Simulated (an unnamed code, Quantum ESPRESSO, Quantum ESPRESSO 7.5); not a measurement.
**Thickness dependence of 1T-ZrSe2**

Wanted: polarisability and band edges of 1T-ZrSe2, layer by layer.

Program: Quantum ESPRESSO 7.5. Level of theory: plane-wave DFT, LDA, GBRV ultrasoft pseudopotentials (geometry by the unnamed code with PAW datasets; geometry under PBE and PBE-D3(BJ)). Results are calculated unless marked as measured.

### Step 1. The starting structure

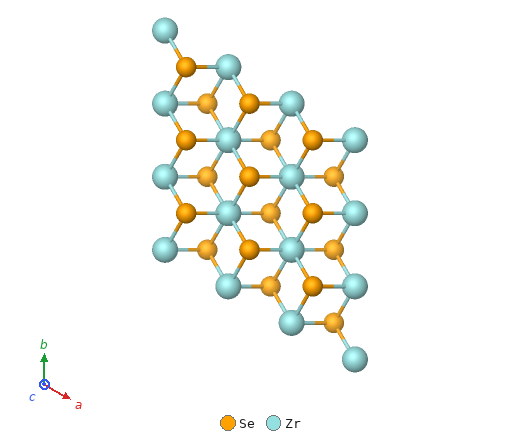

The cell as given, from above (selenium orange, zirconium light teal). 3×3×1 cells are drawn. Some periodic images of atoms are drawn too.

The cell holds 3 atoms: 2 Se and 1 Zr. Its edges and angles: a = 3.800 Å, b = 3.800 Å, c = 20.463 Å, α = 90.0°, β = 90.0°, γ = 120.0°. It derives from ZrSe2. Vacuum lies along c.

Structure file:

```cif
data_structure
_symmetry_space_group_name_H-M 'P 1'
_symmetry_Int_Tables_number 1
_cell_length_a 3.8000
_cell_length_b 3.8000
_cell_length_c 20.4633
_cell_angle_alpha 90.000
_cell_angle_beta 90.000
_cell_angle_gamma 120.000
_cell_volume 255.90
loop_
_atom_site_label
_atom_site_type_symbol
_atom_site_fract_x
_atom_site_fract_y
_atom_site_fract_z
_atom_site_occupancy
Se1 Se 0.66667 0.33333 0.41538 1
Zr2 Zr 0.00000 0.00000 0.50000 1
Se3 Se 0.33333 0.66667 0.58462 1
```

### Step 2. Relaxation with the unnamed code, 1 layer

A relaxation in the unnamed code fixes the structure of this slab for the runs on it.

The input, input.yaml:

```yaml
crystal:
  lattice:
    - [3.8, 0.0, 0.0]
    - [-1.9, 3.2908965344, 0.0]
    - [0.0, 0.0, 20.4633461662]
  atoms:
    - { symbol: Se, position: [0.6666666667, 0.3333333333, 0.4153768368] }
    - { symbol: Zr, position: [0.0, 0.0, 0.5] }
    - { symbol: Se, position: [0.3333333333, 0.6666666667, 0.5846231632] }
kpoints:
  mp_grid: { grid: [6, 6, 1] }
hamiltonian:
  xc: pbe
scf:
  occupations: { method: fermi_dirac, width: 0.05 }
  convergence: { dr2_threshold: 1.0e-08 }
efield:
  axis: 3
  dipole_correction: true
  ramp_position: 0.97
  ramp_width: 0.04
relax:
  f_tol: 0.01
  cell: { fix: [c, alpha, beta] }
output:
  write_potential: true
  write_density: true
  volumetric_format: npy
```

Started as:

```sh
$ dft run input.yaml --threads 4 --pin off --max-ram 8192MiB --backend cpu --events-out ev --progress --plain --runs-dir out
```

Numbers of over 12 decimals in the logs are rounded to 6 here.

What it wrote:

```text
Warning: relax.cell: scf.convergence.dr2_threshold = 1e-8 eV is looser than the 3e-10 eV advised for a relaxation that steers and ends on the stress (1e-10 eV for each atom of the cell: 3). What an SCF threshold leaves in a stress goes as its square root, and in the free energy as the threshold itself, and one threshold admits the most on a small cell: [figures from the program's tests cut] Set scf.convergence.dr2_threshold to 3e-10 eV or tighter. The threshold is an SCF's pass mark: one that does not reach it within its budget of iterations ends unconverged, or closes short of it on a stop that the run arms, and scf.convergence.dr2_threshold's page says what that costs each kind of run
Engine: dft, aarch64-unknown-linux-gnu
Pseudopotentials: kind: paw
Pseudopotential: Se, paw, valence charge 16, recommended cutoff 420 eV (normal), Se.paw
Pseudopotential: Zr, paw, valence charge 12, recommended cutoff 420 eV (normal), Zr.paw
Functional definition: PBE
  parameter kappa = 0.804
  parameter beta = 0.066725
  exchange = pbe_x(kappa = kappa, mu = beta*pi^2/3)
  correlation = pbe_c(beta = beta)
Crystal: 3 atoms, lattice volume = 255.902 Å³
Basis set: ecut = 420 eV, 4977 PW (Γ), exchange–correlation on 54×54×288 points (8 copies of the dense FFT grid, shifted against one another)
Bands: 27, of which v1, the nominal top of the filled ones, is band 22 counted from 1 (21 counted from 0)
Symmetry: 6 space group operations
k-points: 7 of 36 (time reversal used)
Non-local potential: Se, projectors of the file, l = 0: 2, l = 1: 2, l = 2: 3, l = 3: 1
Non-local potential: Zr, projectors of the file, l = 0: 3, l = 1: 2, l = 2: 2, l = 3: 2
PAW form: soft (Blöchl's): semilocal exchange-correlation on the pseudo side does not see the compensation charge
PAW one-centre angular grid: Se, 590 points (default); XC on 64 Gauss nodes
PAW one-centre angular grid: Zr, 590 points (default); XC on 64 Gauss nodes
Initial density: superposition of atomic densities (neutral atoms: chi_scale 0, normalization atom), corrected by the library's trained network
Initial wavefunctions: pseudopotential atomic-orbital guess
Functional: x = pbe(κ = 0.804, μ = 0.219515), c = pbe(β = 0.066725)
SCF iter   1: F=—  HF=-15125.834070 eV  |F-HF|=—  |Δ(HF+E_count)|=         —  Δρ=7.62e-4  dr2=4.87e-3  ethr=1.77e-3  p=-0.000 e·Å  D=-1.44e-6 V/Å  ΔV_dip=0.00 eV  dr2_dipole=8.57e-9  V_vac-E_F(+/−)=5.30/5.30 eV  ⟨swp⟩=7.1  Hψ=839  notcnv=0
efield: sawtooth ramp at fractional position 0.9700 (set: `efield.ramp_position`, or a place that a band, a saddle search or an elastic batch's reference lends), width 0.0400; the density the first Hamiltonian is built on has a dipole p = -0.000 e·Å; the dipole correction subtracts the counter field D = -1.44e-6 V/Å, which shifts the + side's vacuum level by +0.00 eV against the − side's; the planar-averaged density in the ramp window peaks in size at 7.5e-6 e/Å³
preconditioner: auto → LDOS  [insulator: Δε(μ)=0.147 eV  Ē_g=7.342 eV  σ=0.050 eV  W_gap=0.62  n_scr=42 (ndim 8)  ℏωp=9.3 eV  f_vac=0.668  D(μ)=0.84/eV (n_scr^D=4)  ε∞_Penn≈2.6  β→1.0]
SCF iter   2: F=—  HF=-15125.836855 eV  |F-HF|=—  |Δ(HF+E_count)|=   2.78e-3  Δρ=1.05e-3  dr2=1.72e-2  ethr=1.11e-5  p=-0.000 e·Å  D=-1.96e-5 V/Å  ΔV_dip=0.00 eV  dr2_dipole=3.58e-8  V_vac-E_F(+/−)=5.50/5.50 eV  ⟨swp⟩=3.3  Hψ=484  notcnv=0  defer=1
SCF iter   3: F=—  HF=-15125.834285 eV  |F-HF|=—  |Δ(HF+E_count)|=   2.57e-3  Δρ=1.17e-4  dr2=6.57e-5  ethr=1.11e-5  p=-0.000 e·Å  D=-6.25e-7 V/Å  ΔV_dip=0.00 eV  dr2_dipole=2.21e-9  V_vac-E_F(+/−)=5.41/5.41 eV  ⟨swp⟩=2.0  Hψ=264  notcnv=0  defer=1
SCF iter   4: F=—  HF=-15125.834269 eV  |F-HF|=—  |Δ(HF+E_count)|=   1.58e-5  Δρ=3.71e-5  dr2=5.86e-6  ethr=1.49e-7  p=0.000 e·Å  D=4.11e-6 V/Å  ΔV_dip=-0.00 eV  dr2_dipole=1.44e-9  V_vac-E_F(+/−)=5.41/5.41 eV  ⟨swp⟩=3.0  Hψ=369  notcnv=0  defer=1
SCF iter   5: F=—  HF=-15125.834330 eV  |F-HF|=—  |Δ(HF+E_count)|=   6.09e-5  Δρ=8.39e-6  dr2=2.00e-7  ethr=1.33e-8  p=-0.000 e·Å  D=-2.54e-6 V/Å  ΔV_dip=0.00 eV  dr2_dipole=5.17e-11  V_vac-E_F(+/−)=5.41/5.41 eV  ⟨swp⟩=2.0  Hψ=335  notcnv=0  defer=1
SCF iter   6: F=-15125.834330 eV  HF=-15125.834330 eV  |F-HF|=5.23e-8  |Δ(HF+E_count)|=   6.16e-9  Δρ=1.78e-6  dr2=7.01e-9  ethr=2.27e-11  p=-0.000 e·Å  D=-9.82e-7 V/Å  ΔV_dip=0.00 eV  dr2_dipole=2.29e-12  V_vac-E_F(+/−)=5.41/5.41 eV  ⟨swp⟩=7.9  Hψ=1414  notcnv=0
SCF 1 converged in 6 iterations: F = -15125.834330 eV  dr2 = 7.01e-9
  greatest PAW one-centre occupation: 1.000 electrons in one spin orbital (limit 2), on the Se atom at site 2 (counted from 0), in its partial waves of l = 2
relax step   1: F+E_penalty+E_count = -15125.83433036 eV  Δ(F+E_penalty+E_count) = +0.000e0 eV  max|allowed force component| = 1.329e0 eV/Å  Δτ_max = 0.0000 Å  P = -1.797 GPa  Ω = 255.902 Å³  fix = [c, alpha, beta]  reactions: c -2.883 GPa  (6 SCF iters, accepted)
Crystal: 3 atoms, lattice volume = 254.260 Å³
Basis set: ecut = 420 eV, 4941 PW (Γ), exchange–correlation on 54×54×288 points (8 copies of the dense FFT grid, shifted against one another)
Initial density: handed on by an earlier stage of this run
Initial wavefunctions: those handed on with the density
iter 1 solved again at ethr=5.53e-4 eV; its pass at ethr=3.10e-3 eV (dr2=2.43e-1 eV) is discarded
SCF iter   1: F=—  HF=-15126.063348 eV  |F-HF|=—  |Δ(HF+E_count)|=         —  Δρ=5.15e-3  dr2=2.44e-1  ethr=5.53e-4  p=-0.000 e·Å  D=-3.02e-6 V/Å  ΔV_dip=0.00 eV  dr2_dipole=9.03e-11  V_vac-E_F(+/−)=5.51/5.51 eV  ⟨swp⟩=1.3  Hψ=900  notcnv=0
efield: sawtooth ramp at fractional position 0.9700 (set: `efield.ramp_position`, or a place that a band, a saddle search or an elastic batch's reference lends), width 0.0400; the density the first Hamiltonian is built on has a dipole p = -0.000 e·Å; the dipole correction subtracts the counter field D = -3.02e-6 V/Å, which shifts the + side's vacuum level by +0.00 eV against the − side's; the planar-averaged density in the ramp window peaks in size at 7.1e-6 e/Å³
preconditioner: auto → Resta (q_TF=auto, 2.037 Å⁻¹)  ε∞=2.4  [insulator: Δε(μ)=0.455 eV  Ē_g=7.757 eV  σ=0.050 eV  W_gap=0.98  n_scr=42 (ndim 8)  ℏωp=9.3 eV  f_vac=0.687  D(μ)=0.06/eV (n_scr^D=0)  ε∞_Penn≈2.4  vacuum switching on, ρ_ref=4.4e-3 e/Å³]
SCF iter   2: F=—  HF=-15126.027667 eV  |F-HF|=—  |Δ(HF+E_count)|=   3.57e-2  Δρ=3.12e-3  dr2=4.86e-2  ethr=5.53e-4  p=0.000 e·Å  D=1.88e-6 V/Å  ΔV_dip=-0.00 eV  dr2_dipole=9.69e-11  V_vac-E_F(+/−)=5.24/5.24 eV  ⟨swp⟩=2.7  Hψ=274  notcnv=0
[...]
SCF iter   7: F=—  HF=-15126.043507 eV  |F-HF|=—  |Δ(HF+E_count)|=   1.35e-7  Δρ=2.86e-6  dr2=1.55e-7  ethr=2.27e-11  p=0.000 e·Å  D=2.44e-5 V/Å  ΔV_dip=-0.00 eV  dr2_dipole=4.20e-8  V_vac-E_F(+/−)=5.39/5.39 eV  ⟨swp⟩=10.1  Hψ=1211  notcnv=0
SCF iter   8: F=—  HF=-15126.043507 eV  |F-HF|=—  |Δ(HF+E_count)|=   8.82e-9  Δρ=1.23e-6  dr2=1.41e-8  ethr=2.35e-10  p=-0.000 e·Å  D=-5.04e-6 V/Å  ΔV_dip=0.00 eV  dr2_dipole=3.30e-9  V_vac-E_F(+/−)=5.39/5.39 eV  ⟨swp⟩=2.0  Hψ=214  notcnv=0
SCF iter   9: F=-15126.043507 eV  HF=-15126.043507 eV  |F-HF|=1.02e-9  |Δ(HF+E_count)|=   9.55e-9  Δρ=2.72e-7  dr2=6.04e-10  ethr=2.27e-11  p=0.000 e·Å  D=2.49e-7 V/Å  ΔV_dip=-0.00 eV  dr2_dipole=1.25e-10  V_vac-E_F(+/−)=5.39/5.39 eV  ⟨swp⟩=8.1  Hψ=1025  notcnv=0
SCF 3 converged in 9 iterations: F = -15126.043507 eV  dr2 = 6.04e-10
  greatest PAW one-centre occupation: 1.000 electrons in one spin orbital (limit 2), on the Se atom at site 0 (counted from 0), in its partial waves of l = 2
relax step   3: F+E_penalty+E_count = -15126.04350697 eV  Δ(F+E_penalty+E_count) = -2.522e-2 eV  max|allowed force component| = 5.562e-2 eV/Å  Δτ_max = 0.0458 Å  P = -0.084 GPa  Ω = 256.944 Å³  energy of the carried Pulay correction = -2.600e-5 eV  fix = [c, alpha, beta]  reactions: c -0.110 GPa  (9 SCF iters, accepted)
[...]
relax step   4: F+E_penalty+E_count = -15126.04383683 eV  Δ(F+E_penalty+E_count) = -3.299e-4 eV  max|allowed force component| = 2.239e-3 eV/Å  Δτ_max = 0.0050 Å  P = -0.004 GPa  Ω = 256.795 Å³  energy of the carried Pulay correction = -2.229e-5 eV  fix = [c, alpha, beta]  reactions: c -0.005 GPa  (7 SCF iters, accepted)
Initial wavefunctions: pseudopotential atomic-orbital guess (no wavefunctions were taken with the density)
iter 1 solved again at ethr=5.64e-8 eV; its pass at ethr=3.10e-3 eV (dr2=2.48e-5 eV) is discarded
SCF iter   1: F=—  HF=-15126.040842 eV  |F-HF|=—  |Δ(HF+E_count)|=         —  Δρ=1.20e-4  dr2=7.70e-7  ethr=5.64e-8  p=-0.000 e·Å  D=-8.90e-8 V/Å  ΔV_dip=0.00 eV  dr2_dipole=1.18e-10  V_vac-E_F(+/−)=5.39/5.39 eV  ⟨swp⟩=4.9  Hψ=1462  notcnv=0
efield: sawtooth ramp at fractional position 0.9700 (set: `efield.ramp_position`, or a place that a band, a saddle search or an elastic batch's reference lends), width 0.0400; the density the first Hamiltonian is built on has a dipole p = -0.000 e·Å; the dipole correction subtracts the counter field D = -8.90e-8 V/Å, which shifts the + side's vacuum level by +0.00 eV against the − side's; the planar-averaged density in the ramp window peaks in size at 2.4e-6 e/Å³
preconditioner: auto → Resta (q_TF=auto, 2.033 Å⁻¹)  ε∞=2.4  [insulator: Δε(μ)=0.518 eV  Ē_g=7.718 eV  σ=0.050 eV  W_gap=0.99  n_scr=42 (ndim 8)  ℏωp=9.3 eV  f_vac=0.681  D(μ)=0.03/eV (n_scr^D=0)  ε∞_Penn≈2.4  vacuum switching on, ρ_ref=4.3e-3 e/Å³]
SCF iter   2: F=—  HF=-15126.042795 eV  |F-HF|=—  |Δ(HF+E_count)|=   1.95e-3  Δρ=6.00e-5  dr2=1.96e-7  ethr=1.75e-9  p=0.000 e·Å  D=2.61e-6 V/Å  ΔV_dip=-0.00 eV  dr2_dipole=1.73e-10  V_vac-E_F(+/−)=5.39/5.39 eV  ⟨swp⟩=3.0  Hψ=289  notcnv=0
SCF iter   3: F=—  HF=-15126.043851 eV  |F-HF|=—  |Δ(HF+E_count)|=   1.06e-3  Δρ=3.24e-6  dr2=5.83e-8  ethr=4.45e-10  p=-0.000 e·Å  D=-7.67e-6 V/Å  ΔV_dip=0.00 eV  dr2_dipole=6.17e-9  V_vac-E_F(+/−)=5.39/5.39 eV  ⟨swp⟩=3.0  Hψ=287  notcnv=0
SCF iter   4: F=-15126.043858 eV  HF=-15126.043857 eV  |F-HF|=8.79e-7  |Δ(HF+E_count)|=   6.18e-6  Δρ=7.34e-7  dr2=6.36e-9  ethr=2.27e-11  p=0.000 e·Å  D=4.88e-6 V/Å  ΔV_dip=-0.00 eV  dr2_dipole=1.12e-9  V_vac-E_F(+/−)=5.39/5.39 eV  ⟨swp⟩=9.7  Hψ=1326  notcnv=0
SCF 5 converged in 4 iterations: F = -15126.043858 eV  dr2 = 6.36e-9
relax step   5: F+E_penalty+E_count = -15126.04385808 eV  Δ(F+E_penalty+E_count) = -2.124e-5 eV  max|allowed force component| = 2.265e-3 eV/Å  Δτ_max = 0.0000 Å  P = -0.003 GPa  Ω = 256.795 Å³  fix = [c, alpha, beta]  reactions: c -0.004 GPa  stress off target by 2.73e-3 GPa on what of the cell is left free  SCF on the basis re-selected at this cell (its energy is not comparable with the rows above)  (4 SCF iters)
basis re-selected at this cell: Δ(F+E_penalty+E_count) = -2.124e-5 eV, ΔP = +0.001 GPa vs the last step (what re-selecting the basis moved, of the pressure what is left beyond the Pulay correction that the steps carried, after the strain that the cell walked since its last selection, with what the two solves' SCF thresholds leave and, on support functions, any second-order correction that the steps lacked; it is no m [...]
WARN: The input density's exchange-correlation potential varies sharply where the density is thin. Do not read a vacuum level from v_tot or v_xc, or from such a field of the output density. On a cell that repeats whose density bears no net charge and no dipole along the vacuum's axis use v_es (v_loc + v_h of the components); under efield.dipole_correction with no amplitude use v_es + v_field, which holds any external [...]
SCF converged after 4 iterations
Free energy (F): -15126.043858 eV
Harris-Foulkes:  -15126.043857 eV  (|F-HF|=8.79e-7)
Internal energy: -15126.043364 eV  (E = F + TS)
E sigma→0 (E₀):  -15126.043611 eV
Entropy (-TS):   -0.000494 eV (-0.165 meV/atom)
Fermi energy:    -1.091330 eV
Dipole field:    D = -0.000035 V/Å  (p = -0.000050 e·Å, saw-weighted, corrected)
Work function:   Φ+ = 5.3906 eV   Φ− = 5.3899 eV
Levels:          The Fermi level and band energies are counted from a zero that moves with the ramp; work functions are not
--- Per-component energies (eV) ---
  E_band       = -1334.456641
  E_kinetic    = 569.049294
  E_local      = -32943.196750  (includes V_loc(G=0)·N_el)
  E_nonlocal   = -1114.191958
  E_hartree    = 16091.024333
  E_xc         = -370.638693
  E_vxc        = -387.865591  (∫ρ·V_xc dr)
  E_paw        = -6775.243741  (= ΣΔE_a)
  E_vpaw       = 359.691453  (= ΣTr[D̂ρ^β])
  E_aug_tail   = -0.001171  (compensation charges beyond the density's cutoff)
  E_efield     = 0.000000  (sawtooth field / dipole correction)
  E_vefield    = 0.000314  (∫n·V_field dr)
  E_ewald      = 9417.155321
  E_smearing   = -0.000494  (= −TS)
  E_closure    = 0.000000  (closes the sum)
  Σ components = -15126.043858   (vs F -15126.043858, Δ=0.00e0)
--- Forces (eV/Å), atoms counted from 1 ---
  atom   1  Se     0.00000000     0.00000000     0.00227115
  atom   2  Zr    -0.00000000     0.00000000    -0.00004972
  atom   3  Se     0.00000000    -0.00000000    -0.00220176
  max |Σ_I F_I| component: 1.97e-5 eV/Å
--- Stress (GPa, compression-positive) ---
       -0.002735       0.000000       0.000000
        0.000000      -0.002735      -0.000000
        0.000000      -0.000000      -0.004455
  P = ⅓ Tr σ = -0.0033 GPa (-0.033 kbar)
--- Band table (eV; the first three rows and the last of 7) ---
  k-point 0: bands = [... 18 lower, -3.8279, -2.4200, -1.3386, -1.3386, -0.2189, -0.2189, 0.3865, 3.1543, ... 1 higher]
  k-point 1: bands = [... 18 lower, -3.7145, -2.9056, -2.0116, -1.9912, -0.2484, 0.5111, 0.8590, 2.2635, ... 1 higher]
  k-point 2: bands = [... 18 lower, -3.9670, -3.6650, -2.4406, -2.3966, -0.6511, 1.0733, 1.3521, 2.8909, ... 1 higher]
  k-point 6: bands = [... 18 lower, -4.7144, -3.4055, -3.4054, -3.2653, 0.4934, 1.0916, 1.0916, 3.0395, ... 1 higher]
--- Relaxed structure (4 steps of the walk, 4 accepted, 1 SCFs on fresh bases) ---
  F+E_penalty+E_count = -15126.04385808 eV   max|allowed force component| = 2.265e-3 eV/Å   (the final SCF, on the basis selected at the relaxed cell)
  cell:  # Å, volume = 256.7948 Å³
    - [3.806619, 0.0, 0]
    - [-1.903310, 3.296629, 0]
    - [0, 0, 20.4633461662]
  atoms:
    - { symbol: Se, position: [0.666667, 0.333333, 0.422907] }
    - { symbol: Zr, position: [0, 0, 0.500000] }
    - { symbol: Se, position: [0.333333, 0.666667, 0.577092] }
```

Run time: 6.6 s. Hardware: 4 threads of Arm Neoverse V1, shared host; peak memory 0.55 GiB; 24 s of CPU time.

The steps of the relaxation:

| step | energy less that of the first step (eV) | largest force component (eV/Å) | pressure (GPa) | volume (Å³) |
| --- | --- | --- | --- | --- |
| 1 | 0.0000 | 1.3295 | -1.80 | 255.90 |
| 2 | -0.1840 | 0.4956 | 0.82 | 254.26 |
| 3 | -0.2092 | 0.0556 | -0.08 | 256.94 |
| 4 | -0.2095 | 0.0022 | 0.00 | 256.79 |
| 5* | -0.2095 | 0.0023 | 0.00 | 256.79 |

Relaxation steps marked * repeat the geometry before them on a plane-wave basis chosen anew for their cell, so energy and pressure can jump there.

Forces are held to the 6 operations that the run works with; a distortion that breaks them can't arise in this run.

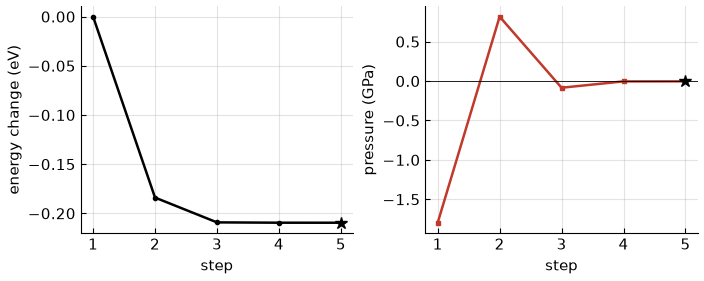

Energy and pressure along the relaxation. Stars mark steps on a basis chosen anew.

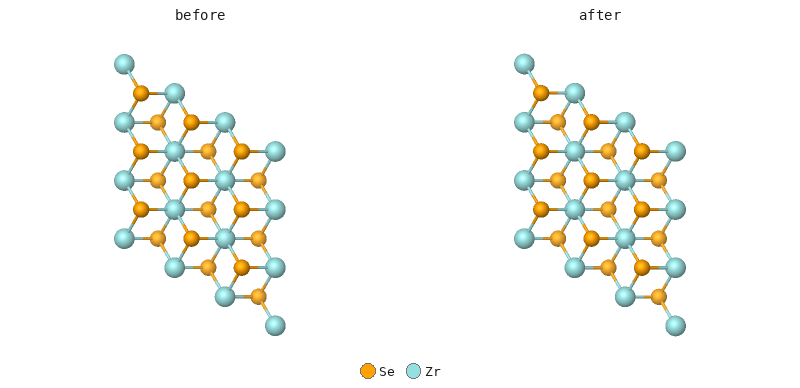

The structure before and after the relaxation, drawn at the same scale.

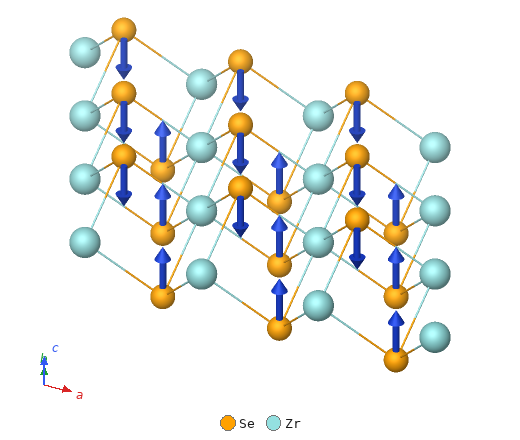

Displacements in the relaxation, exaggerated, measured against the changing cell; the longest in the cell stands for 0.15 Å. 3×3×1 cells are drawn. Some periodic images of atoms are drawn too.

| cell as run | before | after | change |
| --- | --- | --- | --- |
| a (Å) | 3.800 | 3.807 | +0.2 % |
| b (Å) | 3.800 | 3.807 | +0.2 % |

The atoms that moved most (Å, along periodic axes as changes of fractional coordinates times the final cell, across vacuum about the mean position):

| atom | dx | dy | dz | length |
| --- | --- | --- | --- | --- |
| Se3 | 0.000 | 0.000 | -0.154 | 0.154 |
| Se1 | 0.000 | 0.000 | 0.154 | 0.154 |

Final coordinates:

```cif
data_structure
_symmetry_space_group_name_H-M 'P 1'
_symmetry_Int_Tables_number 1
_cell_length_a 3.8066
_cell_length_b 3.8066
_cell_length_c 20.4633
_cell_angle_alpha 90.000
_cell_angle_beta 90.000
_cell_angle_gamma 120.000
_cell_volume 256.79
loop_
_atom_site_label
_atom_site_type_symbol
_atom_site_fract_x
_atom_site_fract_y
_atom_site_fract_z
_atom_site_occupancy
Se1 Se 0.66667 0.33333 0.42291 1
Zr2 Zr 0.00000 0.00000 0.50000 1
Se3 Se 0.33333 0.66667 0.57709 1
```

This step gave:

```
free energy                                                      : -15126.0439 eV
energy at zero smearing                                          : -15126.0436 eV
Fermi energy                                                     : -1.091 eV
gap by band count                                                : 0.5182 eV
symmetry operations                                              : 6
dipole along the normal                                          : -4.95e-5 e·Å
vacuum level at the upper face over a Fermi level inside the gap : 5.391 eV
vacuum level at the lower face over a Fermi level inside the gap : 5.390 eV
```

(Continued in part 2 of 8.)

[Logs are printed without paths, hosts, clocks, repeated set-up lines and the standing remarks that a program may print on its own settings, such as how far it seeks lower states.]

[Hosts, paths, dates, database ids (printed as entryN), source tags and the programs' standing remarks are cut or masked in the printed files.]

[Maps of the electrostatic potential energy from the unnamed code leave out the sawtooth potential of an applied field or a dipole correction, so their vacuum need not be flat; planar profiles and work functions include it.]
